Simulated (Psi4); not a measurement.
Single-point calculation, with input and output: CH$_{6}$AlOSi

System: CH$_{6}$AlOSi, multiplicity 2.
Method: B3LYP/def2-TZVP, UKS, dispersion D3(BJ) (Psi4 1.11).

The geometry comes from this level: PBE0-D4/def2-TZVP.

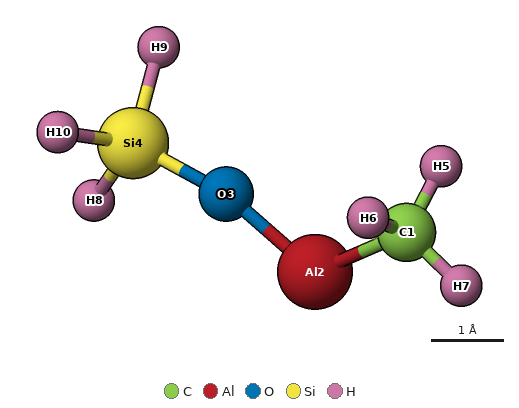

*The structure (ball-and-stick view, seen at a tilt; atoms are numbered from 1 in the order of the input). Sticks mark near contacts.*

Summary

| quantity | value |
| --- | --- |
| outcome | converged |
| total energy | −649.052625 hartree |
| dispersion energy | −0.012459 hartree |
| basis functions | 172 |
| ⟨S²⟩ | 0.752 |
| dipole moment | 1.11 D |
| hardware | 1 thread of Intel Xeon @ 2.50GHz (Skylake/Cascade Lake), 12 GiB of memory available, shared host |
| wall time | 25 s |
| peak memory | 1.1 GiB |

The input (job.dat)
```
memory 1.6 GB

molecule system {
  0 2
  C      0.46071523     3.74505923    -2.53487862
  Al     2.05318743     0.56805167    -1.44771918
  O      0.36698481    -1.24854205     0.58411435
  Si    -0.54405215    -3.51375676     2.44530561
  H     -1.32469801     3.31042223    -3.48559984
  H      0.02796795     4.88702073    -0.86492765
  H      1.64368378     4.84903724    -3.81138862
  H      1.29786390    -5.64007659     2.42603040
  H     -3.04434879    -4.49339078     1.61514892
  H     -0.78045689    -2.56057890     5.07939485
  units au
  symmetry c1
}

set basis def2-TZVP
set reference uks

energy("b3lyp-d3(bj)")
```

Launched with:
```bash
psi4 job.dat job.out -n 1
```

The program's output
```
Psi4 1.11 release

   => Loading Basis Set <=

    Name: DEF2-TZVP
    Role: ORBITAL
    Keyword: BASIS

   => B3LYP-D3(BJ): Empirical Dispersion <=

        s6 =       1.000000
        s8 =       1.988900
        a1 =       0.398100
        a2 =       4.421100

         ---------------------------------------------------------
                                   SCF
                              UKS Reference
                        1 Threads,   1525 MiB Core
         ---------------------------------------------------------

  ==> Geometry <==

    Molecular point group: c1
    Full point group: C1

    Geometry (in Bohr), charge = 0, multiplicity = 2:

       Center              X                  Y                   Z               Mass
    ------------   -----------------  -----------------  -----------------  -----------------
         C           -0.094099293879     4.392827926870    -2.638708795564    12.000000000000
         AL           1.498372906121     1.215820366870    -1.551549355564    26.981538530000
         O           -0.187829713879    -0.600773353130     0.480284174436    15.994914619570
         SI          -1.098866673879    -2.865988063130     2.341475434436    27.976926534650
         H           -1.879512533879     3.958190926870    -3.589430015564     1.007825032230
         H           -0.526846573879     5.534789426870    -0.968757825564     1.007825032230
         H            1.088869256121     5.496805936870    -3.915218795564     1.007825032230
         H            0.743049376121    -4.992307893130     2.322200224436     1.007825032230
         H           -3.599163313879    -3.845622083130     1.511318744436     1.007825032230
         H           -1.335271413879    -1.912810203130     4.975564674436     1.007825032230

  Running in c1 symmetry.

  Rotational constants: A =      0.60234  B =      0.05861  C =      0.05499 [cm^-1]
  Rotational constants: A =  18057.65741  B =   1757.00133  C =   1648.44543 [MHz]
  Nuclear repulsion =  190.782871629152282

  Charge       = 0
  Multiplicity = 2
  Electrons    = 47
  Nalpha       = 24
  Nbeta        = 23

  ==> Algorithm <==

  SCF Algorithm Type is DF.
  DIIS enabled.
  MOM disabled.
  Fractional occupation disabled.
  Guess Type is SAD.
  Energy threshold   = 1.00e-06
  Density threshold  = 1.00e-06
  Integral threshold = 1.00e-12

  ==> Primary Basis <==

  Basis Set: DEF2-TZVP
    Blend: DEF2-TZVP
    Number of shells: 72
    Number of basis functions: 172
    Number of Cartesian functions: 192
    Spherical Harmonics?: true
    Max angular momentum: 3

  ==> DFT Potential <==

   => LibXC <=

    Version 7.1.2

   => Composite Functional: B3LYP-D3BJ2B <=

    B3LYP-d3bj2b Hyb-GGA Exchange-Correlation Functional

    Deriv               =              1
    GGA                 =           TRUE
    Meta                =          FALSE

    Exchange Hybrid     =           TRUE
    MP2 Hybrid          =          FALSE

   => Exchange Functionals <=

    0.0800   Slater exchange
    0.7200         Becke 88

   => Exact (HF) Exchange <=

    0.2000               HF

   => Correlation Functionals <=

    0.1900   Vosko, Wilk & Nusair (VWN5_RPA)
    0.8100   Lee, Yang & Parr

   => LibXC Density Thresholds  <==

    XC_HYB_GGA_XC_B3LYP:  1.00E-15

   => Molecular Quadrature <=

    Radial Scheme          =       TREUTLER
    Pruning Scheme         =           NONE
    Nuclear Scheme         =       TREUTLER

    Blocking Scheme        =         OCTREE
    BS radius alpha        =              1
    Pruning alpha          =              1
    Radial Points          =             75
    Spherical Points       =            302
    Total Points           =         216648
    Total Blocks           =           1679
    Max Points             =            256
    Max Functions          =            162
    Weights Tolerance      =       1.00E-15

   => Loading Basis Set <=

    Name: (DEF2-TZVP AUX)
    Role: JKFIT
    Keyword: DF_BASIS_SCF

  ==> Integral Setup <==

  DFHelper Memory: AOs need 0.114 GiB; user supplied 0.387 GiB.
  SCF_SUBTYPE=INCORE selected. In-core MEM_DF algorithm will be used.
  Using in-core AOs.

  ==> MemDFJK: Density-Fitted J/K Matrices <==

    J tasked:                   Yes
    K tasked:                   Yes
    wK tasked:                   No
    Memory [MiB]:               396
    Algorithm:                 Core
    Schwarz Cutoff:           1E-12
    Mask sparsity (%):       6.8686
    Fitting Condition:        1E-10

   => Auxiliary Basis Set <=

  Basis Set: (DEF2-TZVP AUX)
    Blend: DEF2-UNIVERSAL-JKFIT
    Number of shells: 162
    Number of basis functions: 516
    Number of Cartesian functions: 612
    Spherical Harmonics?: true
    Max angular momentum: 4

  Cached 100.0% of DFT collocation blocks in 0.731 [GiB].

  Minimum eigenvalue in the overlap matrix is 1.6019367481E-03.
  Reciprocal condition number of the overlap matrix is 2.3040630479E-04.
    Using symmetric orthogonalization.

  ==> Pre-Iterations <==

  SCF Guess: Superposition of Atomic Densities via on-the-fly atomic UHF (no occupation information).

   -------------------------
    Irrep   Nso     Nmo
   -------------------------
     A        172     172
   -------------------------
    Total     172     172
   -------------------------

  ==> Iterations <==

                           Total Energy        Delta E     RMS |[F,P]|

   @DF-UKS iter SAD:  -648.15599816087865   -6.48156e+02   0.00000e+00
   @DF-UKS iter   1:  -648.43056100972854   -2.74563e-01   7.04629e-03 DIIS/ADIIS
   @DF-UKS iter   2:  -646.64986392922651    1.78070e+00   1.24726e-02 DIIS/ADIIS
   @DF-UKS iter   3:  -648.96190809104576   -2.31204e+00   2.63928e-03 DIIS/ADIIS
   @DF-UKS iter   4:  -649.03099061686385   -6.90825e-02   1.24257e-03 DIIS/ADIIS
   @DF-UKS iter   5:  -649.05209197255829   -2.11014e-02   2.04263e-04 DIIS/ADIIS
   @DF-UKS iter   6:  -649.05260016087459   -5.08188e-04   3.88728e-05 DIIS
   @DF-UKS iter   7:  -649.05262371254628   -2.35517e-05   5.98934e-06 DIIS
   @DF-UKS iter   8:  -649.05262479366286   -1.08112e-06   1.81656e-06 DIIS
   @DF-UKS iter   9:  -649.05262488501455   -9.13517e-08   5.21302e-07 DIIS
  Energy and wave function converged.

  ==> Post-Iterations <==

   Electrons on quadrature grid:
      Nalpha   =   23.9999914603 ; deviation = -8.540e-06
      Nbeta    =   22.9999918102 ; deviation = -8.190e-06
      Ntotal   =   46.9999832705 ; deviation = -1.673e-05

   @Spin Contamination Metric:   2.364772913E-03
   @S^2 Expected:                7.500000000E-01
   @S^2 Observed:                7.523647729E-01
   @S   Expected:                5.000000000E-01
   @S   Observed:                5.000000000E-01

    Orbital Energies [Eh]
    ---------------------

    Alpha Occupied:

       1A    -66.117677     2A    -56.026816     3A    -19.114286
       4A    -10.154802     5A     -5.277140     6A     -4.134165
       7A     -3.636129     8A     -3.634612     9A     -3.634606
      10A     -2.689876    11A     -2.686977    12A     -2.683043
      13A     -0.968995    14A     -0.689681    15A     -0.549235
      16A     -0.442648    17A     -0.407028    18A     -0.406600
      19A     -0.384516    20A     -0.384212    21A     -0.335927
      22A     -0.313401    23A     -0.311678    24A     -0.192167

    Alpha Virtual:

      25A     -0.046401    26A      0.005105    27A      0.025439
      28A      0.057552    29A      0.064593    30A      0.066154
      31A      0.069796    32A      0.097001    33A      0.100172
      34A      0.119743    35A      0.153145    36A      0.158285
      37A      0.161614    38A      0.182389    39A      0.196099
      40A      0.201827    41A      0.203162    42A      0.213249
      43A      0.227400    44A      0.241804    45A      0.261611
      46A      0.274836    47A      0.278545    48A      0.290154
      49A      0.296309    50A      0.338411    51A      0.342663
      52A      0.348028    53A      0.390492    54A      0.420315
      55A      0.427331    56A      0.456363    57A      0.462644
      58A      0.474722    59A      0.535812    60A      0.572127
      61A      0.605598    62A      0.613416    63A      0.664790
      64A      0.686331    65A      0.703226    66A      0.706887
      67A      0.719663    68A      0.735607    69A      0.739158
      70A      0.751398    71A      0.775321    72A      0.783114
      73A      0.796817    74A      0.836590    75A      0.858054
      76A      0.899987    77A      0.925874    78A      0.935587
      79A      0.965464    80A      0.978411    81A      0.987860
      82A      1.005931    83A      1.022245    84A      1.043623
      85A      1.050480    86A      1.072964    87A      1.102597
      88A      1.109772    89A      1.119240    90A      1.131206
      91A      1.207821    92A      1.261031    93A      1.328463
      94A      1.335059    95A      1.387555    96A      1.390235
      97A      1.448157    98A      1.485955    99A      1.528327
     100A      1.560629   101A      1.570229   102A      1.630618
     103A      1.658849   104A      1.702938   105A      1.846109
     106A      1.848583   107A      1.864264   108A      1.864664
     109A      1.916903   110A      1.973489   111A      1.989052
     112A      2.000824   113A      2.022798   114A      2.043618
     115A      2.053265   116A      2.072837   117A      2.128676
     118A      2.138865   119A      2.195193   120A      2.239979
     121A      2.296385   122A      2.319002   123A      2.359574
     124A      2.374126   125A      2.379744   126A      2.387304
     127A      2.475951   128A      2.533823   129A      2.566649
     130A      2.589985   131A      2.665616   132A      2.787486
     133A      2.813619   134A      2.840377   135A      2.842612
     136A      2.859840   137A      3.120073   138A      3.128106
     139A      3.145255   140A      3.243290   141A      3.249401
     142A      3.333361   143A      3.379787   144A      3.523243
     145A      3.527334   146A      3.532234   147A      3.564539
     148A      4.216755   149A      4.220803   150A      4.362023
     151A      5.131138   152A      5.136628   153A      5.188272
     154A      5.196295   155A      5.305815   156A      5.331066
     157A      5.406223   158A      6.172756   159A      6.174442
     160A      6.354232   161A      6.379028   162A      6.575498
     163A      6.661240   164A      6.718631   165A      7.047434
     166A      7.759513   167A      9.191458   168A      9.355520
     169A      9.656421   170A     11.181759   171A     22.145030
     172A     43.564482

    Beta Occupied:

       1A    -66.117657     2A    -56.024267     3A    -19.112605
       4A    -10.151239     5A     -5.277116     6A     -4.130600
       7A     -3.636067     8A     -3.634600     9A     -3.634578
      10A     -2.687574    11A     -2.681778    12A     -2.679764
      13A     -0.965401    14A     -0.682672    15A     -0.547099
      16A     -0.439436    17A     -0.404206    18A     -0.403975
      19A     -0.383523    20A     -0.381197    21A     -0.316908
      22A     -0.310995    23A     -0.309373

    Beta Virtual:

      24A     -0.093272    25A     -0.026112    26A      0.009946
      27A      0.032398    28A      0.060449    29A      0.065375
      30A      0.065892    31A      0.074252    32A      0.101486
      33A      0.103044    34A      0.127014    35A      0.162540
      36A      0.164623    37A      0.168397    38A      0.194265
      39A      0.201403    40A      0.211037    41A      0.214789
      42A      0.215601    43A      0.230917    44A      0.247046
      45A      0.265129    46A      0.279061    47A      0.283002
      48A      0.298472    49A      0.305257    50A      0.341036
      51A      0.343961    52A      0.354677    53A      0.393612
      54A      0.421226    55A      0.436200    56A      0.459593
      57A      0.466342    58A      0.480329    59A      0.537315
      60A      0.574794    61A      0.608110    62A      0.616843
      63A      0.670595    64A      0.696223    65A      0.708765
      66A      0.712827    67A      0.723630    68A      0.742163
      69A      0.750014    70A      0.775938    71A      0.788648
      72A      0.793996    73A      0.822368    74A      0.850237
      75A      0.864189    76A      0.900070    77A      0.932036
      78A      0.939848    79A      0.968675    80A      0.982598
      81A      0.989828    82A      1.009079    83A      1.025913
      84A      1.044736    85A      1.052813    86A      1.078123
      87A      1.109553    88A      1.115626    89A      1.128184
      90A      1.138909    91A      1.217148    92A      1.266601
      93A      1.329497    94A      1.336024    95A      1.388967
      96A      1.391445    97A      1.449936    98A      1.488852
      99A      1.528630   100A      1.563230   101A      1.572906
     102A      1.631258   103A      1.661262   104A      1.706270
     105A      1.851130   106A      1.853585   107A      1.864992
     108A      1.865363   109A      1.922538   110A      1.976592
     111A      1.991023   112A      2.002189   113A      2.023406
     114A      2.046747   115A      2.057804   116A      2.083843
     117A      2.130925   118A      2.140949   119A      2.197434
     120A      2.245515   121A      2.298204   122A      2.321320
     123A      2.361328   124A      2.376449   125A      2.380726
     126A      2.389758   127A      2.479461   128A      2.536510
     129A      2.570180   130A      2.593519   131A      2.665961
     132A      2.788155   133A      2.813926   134A      2.841805
     135A      2.848632   136A      2.863756   137A      3.129091
     138A      3.136814   139A      3.155251   140A      3.249720
     141A      3.256444   142A      3.336172   143A      3.384491
     144A      3.530892   145A      3.531497   146A      3.540285
     147A      3.569927   148A      4.220681   149A      4.224018
     150A      4.366093   151A      5.133475   152A      5.138965
     153A      5.190414   154A      5.198531   155A      5.306992
     156A      5.333914   157A      5.408257   158A      6.172989
     159A      6.174602   160A      6.358289   161A      6.382898
     162A      6.576033   163A      6.663386   164A      6.724094
     165A      7.050501   166A      7.763655   167A      9.194001
     168A      9.363741   169A      9.657979   170A     11.181934
     171A     22.148995   172A     43.566222

    Final Occupation by Irrep:
              A
    DOCC [    23 ]
    SOCC [     1 ]
    NA   [    24 ]
    NB   [    23 ]

  @DF-UKS Final Energy:  -649.05262488501455

   => Energetics <=

    Nuclear Repulsion Energy =            190.7828716291522824
    One-Electron Energy =               -1277.2837745597037156
    Two-Electron Energy =                 482.6297299015906219
    DFT Exchange-Correlation Energy =     -45.1689928108615817
    Empirical Dispersion Energy =          -0.0124590451919752
    VV10 Nonlocal Energy =                  0.0000000000000000
    Total Energy =                       -649.0526248850145521

  UHF NO Occupations:
  HONO-2 :   22  A 1.9999212
  HONO-1 :   23  A 1.9990252
  HONO-0 :   24  A 1.0000000
  LUNO+0 :   25  A 0.0009748
  LUNO+1 :   26  A 0.0000788
  LUNO+2 :   27  A 0.0000776
  LUNO+3 :   28  A 0.0000211

Computation Completed

Properties will be evaluated at   0.000000,   0.000000,   0.000000 [a0]

Properties computed using the SCF density matrix

 Multipole Moments:

 ------------------------------------------------------------------------------------
     Multipole            Electronic (a.u.)      Nuclear  (a.u.)        Total (a.u.)
 ------------------------------------------------------------------------------------

 L = 1.  Multiply by 2.5417464519 to convert [e a0] to [Debye]
 Dipole X            :          3.6129764           -3.4813943            0.1315821
 Dipole Y            :         -1.1505586            1.4716587            0.3211002
 Dipole Z            :         -1.2245245            0.9562121           -0.2683124
 Magnitude           :                                                    0.4386465

 ------------------------------------------------------------------------------------

	total time  =         23 seconds =       0.38 minutes

    Psi4 run time: 0:00:22.79
```
